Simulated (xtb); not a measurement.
# C4NNiO3 (charge −1): optimise+frequencies calculation (part 1 of 2)

The run: optimise+frequencies calculation of C4NNiO3, charge −1, SMILES N#[C][Ni-](<-[C-]#[O+])(<-[C-]#[O+])<-[C-]#[O+]. Method and program: GFN1-xTB (xtb 6.7.1).

The run did not end well.

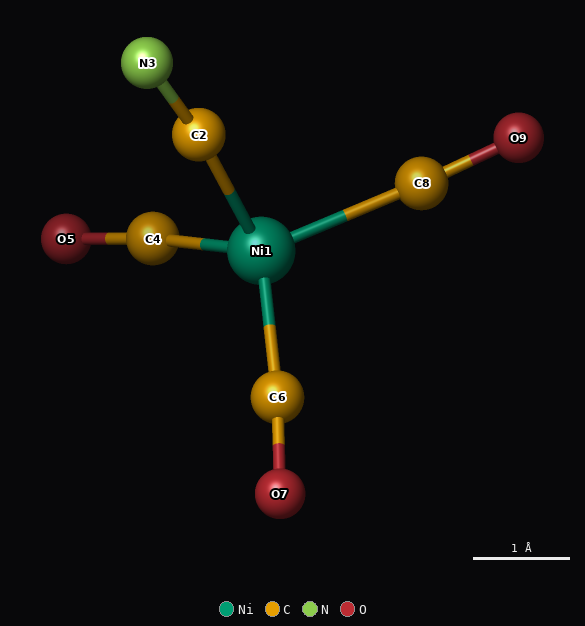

**Figure 1.** The structure as given in the input (ball-and-stick view, seen at a tilt; atoms are numbered from 1 in the order of the input). Sticks mark near contacts. Bond lengths as drawn: C–N 1.28 Å, C–Ni 1.69 to 1.91 Å and C–O 1.13 to 1.16 Å.

Input file (input.xyz):
```
9
C4NNiO3
Ni     0.090840    -0.021880    -0.242620
C     -0.113450    -0.021130     1.652160
N     -0.186200     0.084130     2.929230
C      1.765160    -0.076130    -0.444500
O      2.917690     0.073580    -0.514090
C     -0.768190     1.382810    -0.820890
O     -1.292750     2.365690    -1.145790
C     -0.879130    -1.533060    -0.676910
O     -1.563800    -2.416630    -0.807870
```

File .CHRG:
```
-1
```

File .UHF:
```
0
```

Launch command:
```bash
xtb input.xyz --gfn 1 --ohess normal | tee run.log
```

What the program printed:
```
* xtb version 6.7.1
   ID    Z sym.   atoms
    1   28 Ni     1
    2    6 C      2, 4, 6, 8
    3    7 N      3
    4    8 O      5, 7, 9

           -------------------------------------------------
          |                Calculation Setup                |
           -------------------------------------------------

          program call               : xtb input.xyz --gfn 1 --ohess normal
          coordinate file            : input.xyz
          omp threads                :                     1

           -------------------------------------------------
          |                 G F N 1 - x T B                 |
           -------------------------------------------------

      * Hamiltonian:
        H0-scaling (s, p, d)           1.850000    2.250000    2.000000
        zeta-weighting                 0.000000
      * Dispersion:
        s8                             2.400000
        a1                             0.630000
        a2                             5.000000
        s9                             0.000000
      * Repulsion:
        kExp                           1.500000
        rExp                           1.000000
      * Coulomb:
        alpha                          2.000000
        third order                    atomic
        anisotropic                    false
      * Halogen bond correction:
        rad-scale                      1.300000
        damping                        0.440000

          ...................................................
          :                      SETUP                      :
          :.................................................:
          :  # basis functions                  42          :
          :  # atomic orbitals                  41          :
          :  # shells                           19          :
          :  # electrons                        50          :
          :  # halogen bonds                     0          :
          :  max. iterations                   250          :
          :  Hamiltonian                  GFN1-xTB          :
          :  restarted?                      false          :
          :  GBSA solvation                  false          :
          :  PC potential                    false          :
          :  electronic temp.          300.0000000     K    :
          :  accuracy                    1.0000000          :
          :  -> integral cutoff          0.2500000E+02      :
          :  -> integral neglect         0.1000000E-07      :
          :  -> SCF convergence          0.1000000E-05 Eh   :
          :  -> wf. convergence          0.2000000E-04 e    :
          :  Broyden damping             0.4000000          :
          :  net charge                         -1          :
          :  unpaired electrons                  0          :
          ...................................................

 iter      E             dE          RMSdq      gap      omega  full diag
   1    -30.2099081 -0.302099E+02  0.116E+01    4.54       0.0  T
   2    -30.2563434 -0.464354E-01  0.588E+00    2.78       1.0  T
   3    -30.2404849  0.158585E-01  0.375E+00    2.91       1.0  T
   4    -30.2483308 -0.784593E-02  0.210E+00    2.98       1.0  T
   5    -30.2765375 -0.282067E-01  0.354E-01    3.00       1.0  T
   6    -30.2766547 -0.117227E-03  0.272E-01    2.98       1.0  T
   7    -30.2767180 -0.633192E-04  0.194E-01    3.00       1.0  T
   8    -30.2768339 -0.115837E-03  0.113E-01    3.02       1.0  T
   9    -30.2770168 -0.182962E-03  0.829E-02    3.06       1.0  T
  10    -30.2773671 -0.350290E-03  0.137E-01    3.12       1.0  T
  11    -30.2771697  0.197382E-03  0.106E-01    3.09       1.0  T
  12    -30.2768719  0.297868E-03  0.120E-01    3.03       1.0  T
  13    -30.2767026  0.169306E-03  0.233E-01    3.01       1.0  T
  14    -30.2766776  0.249390E-04  0.254E-01    3.00       1.0  T
  15    -30.2767616 -0.839811E-04  0.188E-01    3.01       1.0  T
  16    -30.2768619 -0.100330E-03  0.131E-01    3.03       1.0  T
  17    -30.2769929 -0.130967E-03  0.984E-02    3.06       1.0  T
  18    -30.2771966 -0.203679E-03  0.115E-01    3.10       1.0  T
  19    -30.2770845  0.112107E-03  0.101E-01    3.08       1.0  T
  20    -30.2769399  0.144574E-03  0.105E-01    3.05       1.0  T
  21    -30.2765973  0.342565E-03  0.333E-01    3.00       1.0  T
  22    -30.2706246  0.597276E-02  0.231E+00    3.20       1.0  T
  23    -36.0250715 -0.575445E+01  0.210E+01    3.84       1.0  T
  24    -21.6370099  0.143881E+02  0.187E+02    0.24       1.0  T
  25    -21.6648770 -0.278670E-01  0.187E+02    0.24       1.0  T
  26    -23.2596521 -0.159478E+01  0.892E+01    0.03       1.0  T
  27    -13.4885709  0.977108E+01  0.260E+02    4.62       1.0  T
  28    -16.7901189 -0.330155E+01  0.761E+01    1.84       1.0  T
  29    -21.5795480 -0.478943E+01  0.173E+02    0.17       1.0  T
  30    -19.6197243  0.195982E+01  0.105E+02    0.97       1.0  T
  31    -30.9552181 -0.113355E+02  0.774E+01    5.04       1.0  T
  32    -24.4441535  0.651106E+01  0.766E+01    0.02       1.0  T
  33    -26.8292929 -0.238514E+01  0.324E+01    3.38       1.0  T
  34    -22.1078001  0.472149E+01  0.419E+02    6.35       1.0  T
  35    -21.8821982  0.225602E+00  0.516E+02    4.20       1.0  T
  36    -21.5517380  0.330460E+00  0.530E+02    1.77       1.0  T
  37    -21.9404124 -0.388674E+00  0.770E+02   36.17       1.0  T
  38    -21.7734900  0.166922E+00  0.114E+03  187.10       1.0  T
  39    -21.7654415  0.804852E-02  0.135E+03  236.41       1.0  T
  40    -21.7556507  0.979079E-02  0.152E+03  297.41       1.0  T
  41    -21.7547390  0.911731E-03  0.157E+03  311.35       1.0  T
  42    -21.7571352 -0.239622E-02  0.152E+03  292.60       1.0  T
  43    -21.7595555 -0.242035E-02  0.144E+03  270.66       1.0  T
  44    -21.7789091 -0.193535E-01  0.124E+03  196.54       1.0  T
  45    -21.7963417 -0.174327E-01  0.110E+03  148.39       1.0  T
  46    -22.0509612 -0.254619E+00  0.838E+02   25.04       1.0  T
  47    -21.8666807  0.184281E+00  0.676E+02    4.69       1.0  T
  48    -21.6248734  0.241807E+00  0.331E+02    0.82       1.0  T
  49    -21.7445522 -0.119679E+00  0.332E+02    0.46       1.0  T
  50    -22.0666536 -0.322101E+00  0.225E+02    0.39       1.0  T
  51    -21.8557820  0.210872E+00  0.654E+02   50.62       1.0  T
  52    -21.7091225  0.146659E+00  0.322E+02    1.03       1.0  T
  53    -22.0650560 -0.355934E+00  0.186E+02    0.47       1.0  T
  54     17.9919008  0.400570E+02  0.493E+01    2.85       1.0  T
  55    -21.7943908 -0.397863E+02  0.675E+02   84.97       1.0  T
  56    -23.0869225 -0.129253E+01  0.163E+02    0.73       1.0  T
  57    -21.0723335  0.201459E+01  0.634E+01    0.01       1.0  T
  58    -22.0065417 -0.934208E+00  0.394E+02    2.92       1.0  T
  59    -30.9137830 -0.890724E+01  0.513E+01   26.00       1.0  T
  60    -17.1868783  0.137269E+02  0.327E+02    0.76       1.0  T
  61      4.3384205  0.215253E+02  0.394E+01    1.43       1.0  T
  62    -21.8091466 -0.261476E+02  0.624E+02   67.40       1.0  T
  63     -3.2051046  0.186040E+02  0.413E+01    7.78       1.0  T
  64    -21.4607797 -0.182557E+02  0.597E+02    6.41       1.0  T
  65    -14.0971317  0.736365E+01  0.113E+02    1.26       1.0  T
  66    -21.7181708 -0.762104E+01  0.258E+02   10.67       1.0  T
  67    -13.4300124  0.828816E+01  0.596E+01    2.51       1.0  T
  68    -21.8542557 -0.842424E+01  0.123E+02    7.94       1.0  T
  69    -23.9560626 -0.210181E+01  0.535E+01    5.46       1.0  T
  70    -21.5301108  0.242595E+01  0.600E+02   10.42       1.0  T
  71    -14.6489712  0.688114E+01  0.893E+01    0.74       1.0  T
  72    -13.8364337  0.812538E+00  0.214E+02    3.94       1.0  T
  73    -18.1840554 -0.434762E+01  0.145E+02    0.19       1.0  T
  74    -32.8945562 -0.147105E+02  0.465E+01   21.51       1.0  T
  75    -21.7220691  0.111725E+02  0.183E+02    2.00       1.0  T
  76    -31.2919663 -0.956990E+01  0.907E+01    0.50       1.0  T
  77    -17.2189885  0.140730E+02  0.268E+02    0.67       1.0  T
  78    -33.1343146 -0.159153E+02  0.428E+01   22.45       1.0  T
  79    -22.7146900  0.104196E+02  0.906E+01    2.12       1.0  T
  80    -21.7985363  0.916154E+00  0.175E+02    0.25       1.0  T
  81    -27.5791665 -0.578063E+01  0.957E+01    0.48       1.0  T
  82    -21.9537821  0.562538E+01  0.189E+02    0.46       1.0  T
  83    -27.4399629 -0.548618E+01  0.944E+01    0.60       1.0  T
  84    -22.6191945  0.482077E+01  0.826E+01    0.62       1.0  T
  85    -21.8911096  0.728085E+00  0.178E+02    0.23       1.0  T
  86    -22.3454481 -0.454339E+00  0.155E+02    0.12       1.0  T
  87    -21.7949499  0.550498E+00  0.276E+02    0.61       1.0  T
  88    -22.6807845 -0.885835E+00  0.139E+02    0.26       1.0  T
  89    -27.8949055 -0.521412E+01  0.102E+02    0.29       1.0  T
  90    -36.8213110 -0.892641E+01  0.812E+01    2.62       1.0  T
  91    -27.0855503  0.973576E+01  0.384E+01    0.43       1.0  T
  92    -21.8279500  0.525760E+01  0.251E+02    0.35       1.0  T
  93    -41.3718962 -0.195439E+02  0.663E+01   13.07       1.0  T
  94    -21.9875853  0.193843E+02  0.309E+02    0.90       1.0  T
  95    -32.0789818 -0.100914E+02  0.437E+01   30.40       1.0  T
  96    -22.1776002  0.990138E+01  0.107E+02    0.74       1.0  T
  97    -31.9119477 -0.973435E+01  0.431E+01   28.81       1.0  T
  98    -32.8924373 -0.980490E+00  0.444E+01   24.49       1.0  T
  99    -22.8034263  0.100890E+02  0.824E+01    5.13       1.0  T
 100    -32.8040361 -0.100006E+02  0.470E+01   23.09       1.0  T
 101    -22.6915291  0.101125E+02  0.741E+01    3.89       1.0  T
 102     25.6956559  0.483872E+02  0.322E+01    0.15       1.0  T
 103    -15.2596369 -0.409553E+02  0.392E+02    3.49       1.0  T
 104     19.9228759  0.351825E+02  0.411E+01    0.16       1.0  T
 105    -21.5914728 -0.415143E+02  0.915E+02   42.28       1.0  T
 106    -22.0689470 -0.477474E+00  0.266E+02    1.39       1.0  T
 107    -21.7731831  0.295764E+00  0.211E+02    0.36       1.0  T
 108    -22.5675423 -0.794359E+00  0.150E+02    0.22       1.0  T
 109    -24.1327669 -0.156522E+01  0.111E+02    0.27       1.0  T
 110    -22.6985362  0.143423E+01  0.142E+02    0.32       1.0  T
 111    -38.6662607 -0.159677E+02  0.722E+01    4.61       1.0  T
 112    -40.1755334 -0.150927E+01  0.638E+01    8.71       1.0  T
 113    -36.6609985  0.351453E+01  0.722E+01    2.05       1.0  T
 114    -26.9355889  0.972541E+01  0.452E+01    3.51       1.0  T
 115    -22.6045378  0.433105E+01  0.299E+01    1.49       1.0  T
 116     30.5023533  0.531069E+02  0.394E+01    0.06       1.0  T
 117    -17.1124284 -0.476148E+02  0.291E+02    0.89       1.0  T
 118    -22.4069175 -0.529449E+01  0.137E+02    0.23       1.0  T
 119    -23.8923471 -0.148543E+01  0.114E+02    0.15       1.0  T
 120    -28.9632636 -0.507092E+01  0.921E+01    0.49       1.0  T
 121    -37.1664076 -0.820314E+01  0.484E+01   11.83       1.0  T
 122    -32.3129603  0.485345E+01  0.420E+01   31.51       1.0  T
 123    -31.8366737  0.476287E+00  0.400E+01   32.09       1.0  T
 124    -31.9724207 -0.135747E+00  0.397E+01   30.09       1.0  T
 125    -29.4384818  0.253394E+01  0.445E+01    0.90       1.0  T
 126     17.8475126  0.472860E+02  0.340E+01    0.05       1.0  T
 127    -15.6055206 -0.334530E+02  0.308E+02    1.94       1.0  T
 128    -21.9452499 -0.633973E+01  0.273E+02    0.58       1.0  T
 129    -35.5893733 -0.136441E+02  0.498E+01    8.80       1.0  T
 130    -25.2948882  0.102945E+02  0.534E+01    0.22       1.0  T
```

Time and hardware: the xtb run behind this (9 atoms in its input) lasted 0.81 s of wall time on one thread of Intel Xeon at 2.5 GHz (Skylake/Cascade Lake). The host was shared with other jobs, which can slow a run.
